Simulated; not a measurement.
## Run report: Mo4Rh3, single-point calculation

- system: Mo4Rh3 (Pm-3m, 7 atoms in the cell)
- method: DFT, PBE, plane waves, PAW

The structure was made by a generator, so it may or may not be a known phase.

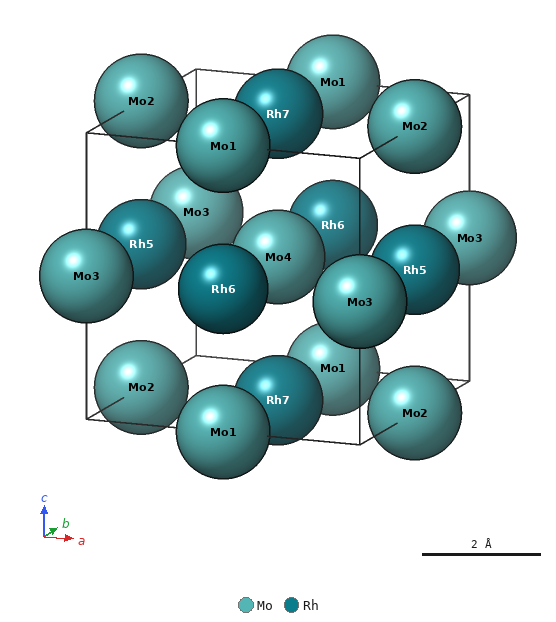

*The structure (spheres-only view of the cell of the calculation, seen slightly off an axis; atoms are numbered from 1 in the order of the input). An atom can appear more than once, as a periodic image.*

### The input
```yaml
crystal:
  lattice:
    - [5.0320962573, 0.0, 0.0]
    - [0.0, 5.0320962573, 0.0]
    - [0.0, 0.0, 5.0320962573]
  atoms:
    - { symbol: Mo, position: [0.5, 0.0, 0.0] }
    - { symbol: Mo, position: [0.0, 0.5, 0.0] }
    - { symbol: Mo, position: [0.0, 0.0, 0.5] }
    - { symbol: Mo, position: [0.5, 0.5, 0.5] }
    - { symbol: Rh, position: [0.0, 0.5, 0.5] }
    - { symbol: Rh, position: [0.5, 0.0, 0.5] }
    - { symbol: Rh, position: [0.5, 0.5, 0.0] }
basis:
  ecutwfc: 420
kpoints:
  mp_grid: { grid: [8, 8, 8] }
hamiltonian:
  xc: pbe
scf:
  occupations: { method: fermi_dirac, width: 0.3 }
  n_extra_bands: 0
  max_iter: 60
output:
  forces: true
  eigenvalues: true
  stress: true
```

Machine: 1 thread of Intel Xeon @ 2.60GHz (Ice Lake), 24 GiB of memory available, shared host.

Run as:
```bash
dft run input.yaml --threads 1 --pin off --max-ram 2560MiB --backend cpu --events-out ev --progress --plain --runs-dir out
```

### What the program printed
```
Error: inconsistent input (scf.n_extra_bands, scf.occupations.method): n_bands = 54 leaves no empty band above the 54 bands per channel that the deck's 107 electrons occupy, and the occupations search for the Fermi level (a smearing at a finite width, or tetrahedra): a level found among occupied bands alone can fill a metal as an insulator; raise scf.n_extra_bands until at least 55 bands are solved (omitted, it auto-derives to 71) (see scf.n_extra_bands in the input reference)
```

### What the run reported

| quantity | value |
| --- | --- |
| outcome | refused by the program |
| space group (tolerance 0.01 Å) | Pm-3m (221) |

### What went wrong

A setting was made wrong on purpose: too few bands (`scf.n_extra_bands` and `scf.occupations`). Smearing needs empty bands above the Fermi level. The program refused the input: “inconsistent input (scf.n_extra_bands, scf.occupations.method): n_bands = 54 leaves no empty band above the 54 bands per channel that the deck's 107 electrons occupy, and the occupations search for the Fermi level (a smearing at a finite width, or tetrahedra): a level found among occupied bands alone can fill a metal as an insulator …”

Time and hardware: the run behind this (7 atoms in its input) lasted 0.07 s of wall time on one thread of Intel Xeon at 2.6 GHz (Ice Lake). The machine was shared, and the program was a development build.
